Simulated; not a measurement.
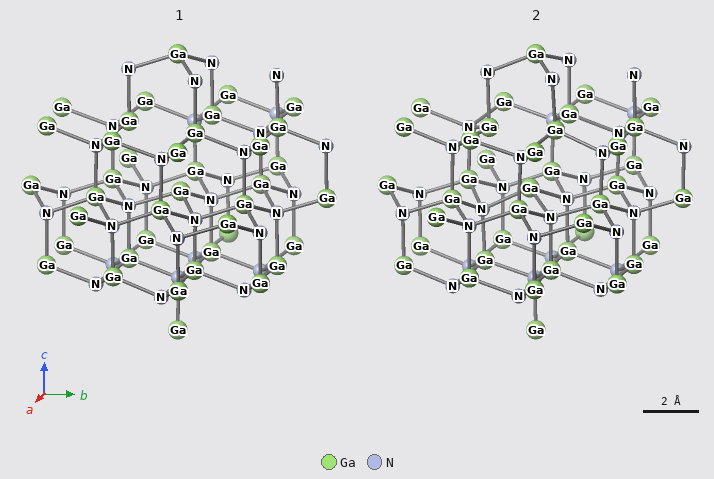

Two geometries of a defect cell of composition Ga$_{48}$N$_{47}$ (cell charge −1), drawn at one scale. One is the start of a relaxation, the other its converged end. A ball-and-stick model of the atoms within 5.8 Å of the atom that moves most (axes of the cell of the calculation (origin shifted)), seen slightly off an axis.

These are results of an electronic-structure code, DFT, PBEsol, PAW, plane waves, not measurements. Settings: plane-wave cutoff 420 eV; k-point mesh 1 × 1 × 1; mesh shifted by (0.25, 0.25, 0.25); collinear spin; atoms relaxed in a fixed cell; force threshold 0.03 eV/Å; at most 80 steps.

Which geometry has the lower energy?

Structure 2 is the relaxed one. The atom that moves furthest is a Ga atom (0.32 Å along [0 −3 1]). Largest moves by element: Ga 0.32 Å, N 0.19 Å. The lattice vectors keep their values. Near-neighbour distances that change, for instance: Ga–N 1.950 → 2.083 Å, Ga–N 1.975 → 2.074 Å, Ga–N 1.915 → 2.011 Å, Ga–N 2.007 → 1.924 Å. Among the angles between lasting bonds that change: N–Ga–N 112.9° → 99.6°, N–Ga–N 113.0° → 101.4°, Ga–N–Ga 112.6° → 101.2°. After 6 accepted moves (7 points after the start) the energy has fallen by 1.635 eV per cell of the calculation. The largest force component goes from 1.4 to 0.029 eV/Å. 1 step only repeated the SCF at the same geometry. The program noted that the starting moments weren't kept. The run took about 40 s of wall time on a shared GPU.

Limits of the set-up: the cell is charged, on a uniform background, and energies carry no finite-size correction.
